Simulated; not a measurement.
# Si₂H₈O: frequency calculation

Si₂H₈O, computed with RKS PBE/6-31G*.

It belongs to a series of runs on one base structure; here: vibrations at the highest image of the band. Figures and captions count atoms from 1; the log counts them from 0 in places.

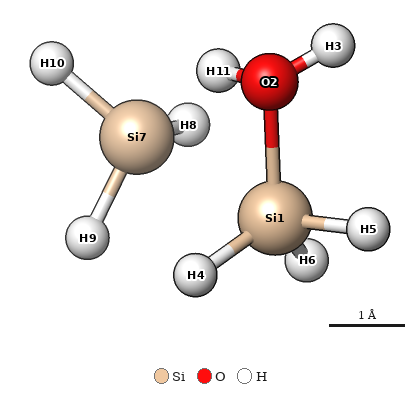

**Figure 1.** The input geometry (ball-and-stick view, seen at a tilt; atoms are numbered from 1 in the order of the input). Bond lengths as drawn: H–O 0.99 to 1.10 Å, H–Si 1.49 to 1.51 Å and O–Si 1.91 Å.

Summary

- outcome: converged
- total energy: −17918.3762 eV
- mean-field energy: −17918.3762 eV
- largest force (length of the vector): 0.016 eV/Å
- hardware: 1 thread of Intel Xeon (Granite Rapids), 32 GiB of memory available, shared host
- wall time: 48 s
- peak memory: 0.12 GiB

Input file
```yaml
crystal:
  periodic: [false, false, false]
  atoms:
    - { symbol: Si, position_ang: [0.058191, -0.037761, -0.011595] }
    - { symbol: O, position_ang: [-0.1435, 0.228364, 1.868966] }
    - { symbol: H, position_ang: [-1.080801, 0.181895, 2.183941] }
    - { symbol: H, position_ang: [1.337821, 0.574089, -0.467125] }
    - { symbol: H, position_ang: [-1.022911, 0.998509, -0.229926] }
    - { symbol: H, position_ang: [-0.419024, -1.1865, -0.853337] }
    - { symbol: Si, position_ang: [1.430299, -2.238765, 1.058425] }
    - { symbol: H, position_ang: [0.556508, -3.458688, 0.886595] }
    - { symbol: H, position_ang: [2.324474, -2.218731, -0.157741] }
    - { symbol: H, position_ang: [2.357029, -2.56536, 2.210094] }
    - { symbol: H, position_ang: [0.389512, -0.725953, 1.993307] }
basis:
  gaussian: { orbitals: "6-31G*" }
hamiltonian:
  xc: pbe
phonons: {}
```

Command:
```bash
dft run input.yaml --threads 1 --pin off --max-ram 2048MiB --backend cpu --events-out ev --progress --plain --runs-dir out
```

The program's output
```
Engine: dft, x86_64-unknown-linux-gnu
Functional definition: PBE
  parameter kappa = 0.804
  parameter beta = 0.06672455060314922
  exchange = pbe_x(kappa = kappa, mu = beta*pi^2/3)
  correlation = pbe_c(beta = beta)
915 factors; their error is unknown
mean field evaluation 1: about -17914.8051 eV, gradient 4.2e1 eV
mean field evaluation 2: about -17905.9526 eV, gradient 8.3e1 eV
mean field evaluation 4: about -17918.4199 eV, gradient 2.9e0 eV
mean field evaluation 8: about -17918.4523 eV, gradient 6.2e-2 eV
mean field evaluation 16: about -17918.3762 eV, gradient 3.6e-5 eV
mean field -17918.37617347 eV, -658.4881788634 hartree, gradient 3.6e-5 eV, S^2 0.000000; 0 other end points of the search recorded, 0 dependent functions left out
the calculation of the forces begins
reference -17918.37621307 eV, -658.4881803189 hartree; 22, 22 occupied and 47, 47 virtual orbitals, 915 factors
these checks for a lower state are left out or cut short: stability, starts, cluster_reference, orbital_swaps, neighbouring_geometries, increment
915 factors; their error is unknown
mean field -17918.37607749 eV, -658.4881753361 hartree, gradient 1.6e-6 eV, S^2 0.000000; 0 other end points of the search recorded, 0 dependent functions left out
[... from here on the field's lines of each further geometry are left out, up to the last ...]
the calculation of the forces begins
reference -17918.37619131 eV, -658.4881795192 hartree; 22, 22 occupied and 47, 47 virtual orbitals, 915 factors
these checks for a lower state are left out or cut short: stability, starts, cluster_reference, orbital_swaps, neighbouring_geometries, increment
915 factors; their error is unknown
mean field -17918.37616809 eV, -658.4881786659 hartree, gradient 2.5e-6 eV, S^2 0.000000; 0 other end points of the search recorded, 0 dependent functions left out
the calculation of the forces begins
reference -17918.37620769 eV, -658.4881801212 hartree; 22, 22 occupied and 47, 47 virtual orbitals, 915 factors
WARN: phonons: modes at or below zero, which the zero-point energy, F, S and C_V leave out: 1, the lowest at -633.21 cm⁻¹. A minimum has none, and a first-order saddle one
Total energy: -17918.37621307 eV, -658.4881803189 hartree
Atom 0 at     0.058191    -0.037761    -0.011595 Å, force    -0.002408     0.003039    -0.004205 eV/Å
Atom 1 at    -0.143500     0.228364     1.868966 Å, force    -0.004581    -0.009435     0.012350 eV/Å
Atom 2 at    -1.080801     0.181895     2.183941 Å, force    -0.000667     0.006416    -0.001216 eV/Å
Atom 3 at     1.337821     0.574089    -0.467125 Å, force     0.002652    -0.000593     0.000225 eV/Å
Atom 4 at    -1.022911     0.998509    -0.229926 Å, force     0.000335     0.001181    -0.001528 eV/Å
Atom 5 at    -0.419024    -1.186500    -0.853337 Å, force     0.001485    -0.003142     0.001305 eV/Å
Atom 6 at     1.430299    -2.238765     1.058425 Å, force     0.001839    -0.000968    -0.003272 eV/Å
Atom 7 at     0.556508    -3.458688     0.886595 Å, force     0.000381     0.000841     0.001213 eV/Å
Atom 8 at     2.324474    -2.218731    -0.157741 Å, force    -0.000009    -0.002326     0.000278 eV/Å
Atom 9 at     2.357029    -2.565360     2.210094 Å, force    -0.000460     0.002141    -0.001879 eV/Å
Atom 10 at     0.389512    -0.725953     1.993307 Å, force     0.001431     0.002847    -0.003270 eV/Å
Dipole moment:    -0.548478     0.357201     0.232253 e Å
Vibrations: -633.21 109.70 192.06 222.56 296.94 317.78 373.17 421.53 555.77 595.34 709.07 782.48 840.18 877.44 905.29 912.57 943.40 1003.15 1284.52 1876.18 2105.48 2112.22 2127.75 2136.87 2157.44 2239.21 3504.06 cm⁻¹, zero-point energy 1.835100 eV
```

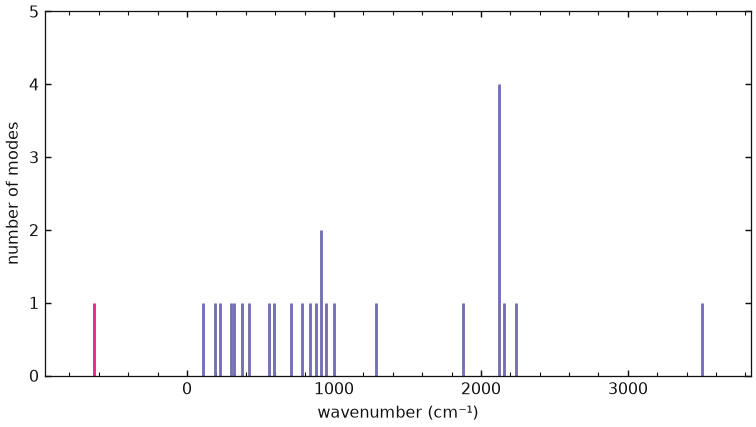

**Figure 2.** Harmonic vibrational wavenumbers from the force constants; neighbouring modes closer than 19 cm⁻¹ are counted in one stick, and imaginary ones are drawn at negative wavenumbers. 27 modes from 633i to 3504 cm⁻¹, 1 imaginary beyond 8i (633i cm⁻¹): a first-order saddle point, if the geometry is stationary.
